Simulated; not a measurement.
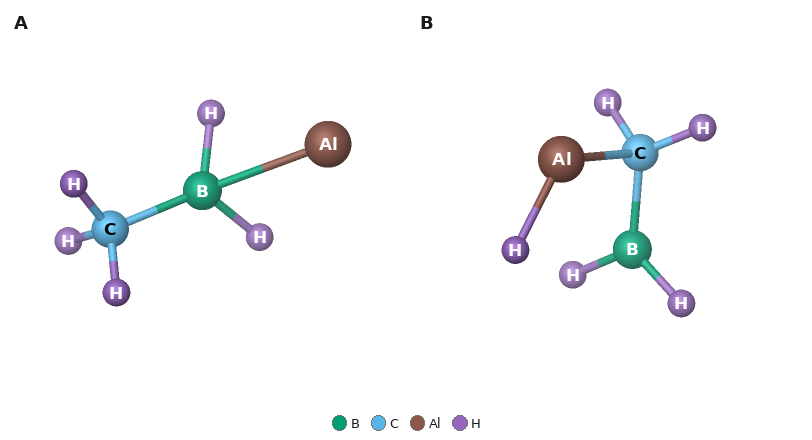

2 stationary structures of one formula. State: neutral, doublet. Geometries: PBE0-D4/def2-TZVP. Electronic energies: PBE0-D4/def2-TZVPP, without zero-point energy. No frequency run is at hand to confirm each as a minimum. Each is one conformer, not always the lowest.

Which structure is the most stable?

Answer. A is lowest (Cs); B lies 9.1 kcal/mol above it (Cs).

Give E(B) − E(A) in kcal/mol at these levels too: PBE0-D4/def2-TZVPP; ωB97M-V/def2-TZVPP; r2SCAN-D4/def2-TZVPP; UHF-CCSD(T) (frozen core)/def2-TZVPP; PBE-D4/def2-TZVPP; B3LYP-D4/def2-TZVPP; PBE0-D4/def2-TZVP.

```json
{"level": "PBE0-D4/def2-TZVPP", "E(B) − E(A) (kcal/mol)": "+9.1"}
{"level": "ωB97M-V/def2-TZVPP", "E(B) − E(A) (kcal/mol)": "+7.3"}
{"level": "r2SCAN-D4/def2-TZVPP", "E(B) − E(A) (kcal/mol)": "+7.0"}
{"level": "UHF-CCSD(T) (frozen core)/def2-TZVPP", "E(B) − E(A) (kcal/mol)": "+6.7"}
{"level": "PBE-D4/def2-TZVPP", "E(B) − E(A) (kcal/mol)": "+10.6"}
{"level": "B3LYP-D4/def2-TZVPP", "E(B) − E(A) (kcal/mol)": "+6.8"}
{"level": "PBE0-D4/def2-TZVP", "E(B) − E(A) (kcal/mol)": "+9.0"}
```

Timing: 14 timed runs behind this (inputs of 8 atoms) took 5 s to 2.2 min of wall time each (median 12 s), on 2 threads of Arm Neoverse N1. Among them: PBE-D4/def2-TZVPP (2 runs), 5 to 5.5 s each; CCSD(T)/def2-TZVPP (2 runs), 2 to 2.2 min each. Each time covers all that its run computed. The hosts were shared, so the times are rough. The program was a development build.
